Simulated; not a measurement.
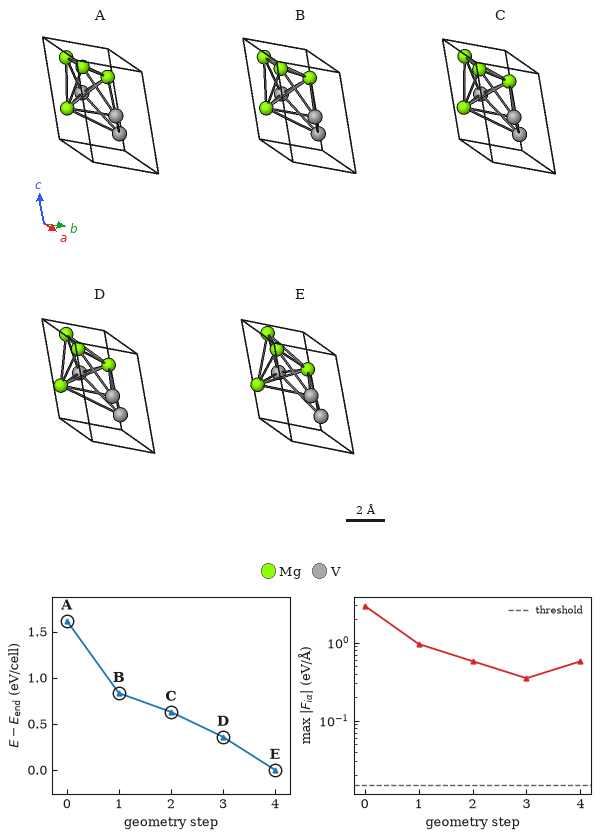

Frames of a relaxation of solid Mg₂V (built on the cubic Laves (C15)_227 type) (coarse preliminary run), marked on the history of the run. A ball-and-stick model of the cell of the calculation, reduced to other axes, seen slightly off an axis. Lengths and directions refer to the drawn axes.

Level of theory: DFT PBE, scalar-relativistic, plane waves, PAW. Settings: plane-wave cutoff 420 eV; k-point mesh 6 × 6 × 6; occupations gaussian; smearing width 0.1 eV; collinear spin; cell and atoms relaxed; force threshold 0.015 eV/Å; at most 120 steps.

Question: Describe the path.

Answer: The run was cut off at its time limit before the relaxation converged, so the last structure is only a point on the way. The largest move relative to the cell is that of a Mg atom, 0.59 Å roughly along [0 1 −2]. By element the largest moves are Mg 0.59 Å, V 0.43 Å. The drawn cell changes as follows: a 5.484 → 5.682 Å (+3.6 %), b 5.496 → 5.537 Å (+0.7 %), c 5.642 → 5.490 Å (−2.7 %), α 91.7° → 90.8°, β 118.8° → 119.7°, γ 118.2° → 122.2°; the volume changes by −5.2 %. Near-neighbour distances that change, for instance: Mg–V 3.259 → 4.089 Å, V–V 3.408 → 4.138 Å, Mg–V 3.486 → 4.099 Å, V–V 3.424 → 2.821 Å. The space group stays P1 (No. 1). After 4 geometry steps the energy has fallen by 1.619 eV per cell of the calculation. The largest force component goes from 3 to 0.58 eV/Å. The pressure goes from 1.06 to 0.29 GPa. The program noted that the starting moments weren't kept. The run took 7.3 min on 1 thread of Intel(R) Xeon(R) 6975P-C (Granite Rapids), with other jobs on the host, peak memory 1.4 GiB. From step 0 to 1: a Mg atom moves most (0.19 Å), volume −4.1 %, energy −0.785 eV per cell of the calculation. From step 1 to 2: a Mg atom moves most (0.15 Å), volume −0.4 %, energy −0.204 eV per cell of the calculation. From step 2 to 3: a Mg atom moves most (0.19 Å), volume −0.2 %, energy −0.271 eV per cell of the calculation. From step 3 to 4: a Mg atom moves most (0.19 Å), volume −0.5 %, energy −0.359 eV per cell of the calculation.

| step | E − E(0), meV/atom | largest force component, eV/Å | pressure, GPa | volume, Å³/atom |
| --- | --- | --- | --- | --- |
| 0 | 0.00 | 2.9773 | 1.06 | 20.670 |
| 1 | -130.92 | 0.9623 | 1.15 | 19.813 |
| 2 | -164.89 | 0.5793 | 0.90 | 19.731 |
| 3 | -210.08 | 0.3499 | 0.54 | 19.701 |
| 4 | -269.85 | 0.5761 | 0.29 | 19.602 |
